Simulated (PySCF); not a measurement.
## Single-point calculation, with input and output: IBr (charge +1)

IBr, charge +1, multiplicity 2, computed with UHF/def2-svp, mp2 (PySCF 2.14.0).

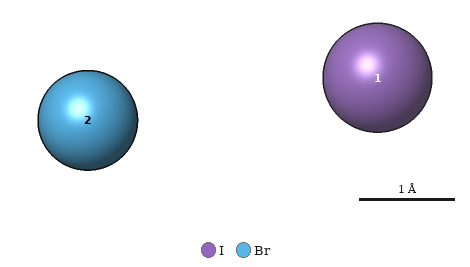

**Figure 1.** The structure (ball-and-stick view, seen at a tilt; atoms are numbered from 1 in the order of the input).

Input file
```python
from pyscf import gto, scf, mp

mol = gto.M(
    atom='I 0 0 0; Br 0 0 3.156',
    basis='def2-svp',
    ecp={'I': 'def2-svp'},
    charge=1,
    spin=1,
    verbose=4,
)
mf = scf.UHF(mol)
mf = mf.newton()
mf.kernel()
mp.MP2(mf).kernel()
mf.dip_moment()
print('orbital energies (hartree):', [e[max(0, n-3):n+3].round(4) for e, n in zip(mf.mo_energy, mol.nelec)])
```

Launch command:
```bash
python input.py
```

The program's output
```
PySCF version 2.14.0

[INPUT] verbose = 4
[INPUT] num. atoms = 2
[INPUT] num. electrons = 59
[INPUT] charge = 1
[INPUT] spin (= nelec alpha-beta = 2S) = 1
[INPUT] symmetry False subgroup None
[INPUT] Mole.unit = angstrom
[INPUT] Symbol           X                Y                Z      unit          X                Y                Z       unit  Magmom
[INPUT]  1 I      0.000000000000   0.000000000000   0.000000000000 AA    0.000000000000   0.000000000000   0.000000000000 Bohr   0.0
[INPUT]  2 Br     0.000000000000   0.000000000000   3.156000000000 AA    0.000000000000   0.000000000000   5.963975649127 Bohr   0.0

nuclear repulsion = 146.714214054182
number of shells = 22
number of NR pGTOs = 135
number of NR cGTOs = 58
basis = def2-svp
ecp = {'I': 'def2-svp'}

******** <class 'pyscf.soscf.newton_ah.SecondOrderUHF'> ********
method = SecondOrderUHF
initial guess = minao
damping factor = 0
level_shift factor = 0
DIIS = <class 'pyscf.scf.diis.CDIIS'>
diis_start_cycle = 1
diis_space = 8
diis_damp = 0
SCF conv_tol = 1e-09
SCF conv_tol_grad = None
SCF max_cycles = 50
direct_scf = True
direct_scf_tol = 1e-13
number electrons alpha = 30  beta = 29
******** <class 'pyscf.scf.uhf.UHF'> Newton solver flags ********
SCF tol = 1e-09
conv_tol_grad = None
max. SCF cycles = 50
direct_scf = True
direct_scf_tol = 1e-13
max_cycle_inner = 12
max_stepsize = 0.05
ah_start_tol = 1e+09
ah_level_shift = 0
ah_conv_tol = 1e-12
ah_lindep = 1e-14
ah_start_cycle = 1
ah_max_cycle = 40
ah_grad_trust_region = 2.5
kf_interval = 4
kf_trust_region = 5
canonicalization = True
Set conv_tol_grad to 3.16228e-05

WARN: alpha nocc = 30  HOMO -0.667479442661663 >= LUMO -0.667479442661606

  beta  nocc = 29  HOMO = -0.684222397084564  LUMO = -0.667479442661663

WARN: HOMO -0.667479442661663 >= LUMO -0.667479442661663

Initial guess E= -2866.65366259243  |g|= 1.62914
macro= 0  E= -2867.68648320357  delta_E= -1.03282  |g|= 1.44246  3 KF 15 JK
macro= 1  E= -2868.06595534502  delta_E= -0.379472  |g|= 1.09795  2 KF 14 JK
macro= 2  E= -2868.26231008278  delta_E= -0.196355  |g|= 0.663448  2 KF 14 JK
macro= 3  E= -2868.31538713527  delta_E= -0.0530771  |g|= 0.134384  3 KF 19 JK
macro= 4  E= -2868.33737568682  delta_E= -0.0219886  |g|= 0.035974  4 KF 23 JK
macro= 5  E= -2868.34033776778  delta_E= -0.00296208  |g|= 0.000202114  3 KF 13 JK
macro= 6  E= -2868.34033950148  delta_E= -1.7337e-06  |g|= 6.30893e-05  2 KF 11 JK
macro= 7  E= -2868.34033950148  delta_E= 2.72848e-12  |g|= 8.50042e-06  1 KF 2 JK
Canonicalize SCF orbitals
macro X = 8  E=-2868.34033950148  |g|= 8.50042e-06  total 21 KF 120 JK
converged SCF energy = -2868.34033950148  <S^2> = 1.7642743  2S+1 = 2.8385026

******** <class 'pyscf.mp.ump2.UMP2'> ********
nocc = (np.int64(30), np.int64(29)), nmo = (58, 58)
E(UMP2) = -2868.6765147046  E_corr = -0.336175203121618
E(SCS-UMP2) = -2868.6529523216  E_corr = -0.312612820126019
E_corr(same-spin) = -0.104766258022987
E_corr(oppo-spin) = -0.231408945098631

WARN: System has nonzero charge 1; the dipole moment is origin-dependent.
Location of origin: [0. 0. 0.]

Dipole moment(X, Y, Z, Debye): -0.00000, -0.00000,  1.46578
orbital energies (hartree): [array([-0.6799, -0.6146, -0.5835, -0.3348,  0.1515,  0.2402]), array([-0.7038, -0.5875, -0.5664, -0.3354, -0.2032,  0.1529])]
```

Key numbers

```tsv
quantity	value
outcome	converged
SCF energy	−2868.340340 hartree
⟨S²⟩	1.764
hardware	1 CPU thread, shared host
wall time	3.3 s
```

⟨S²⟩ is 1.76 against 0.75 for a pure state: the solution is spin-contaminated.
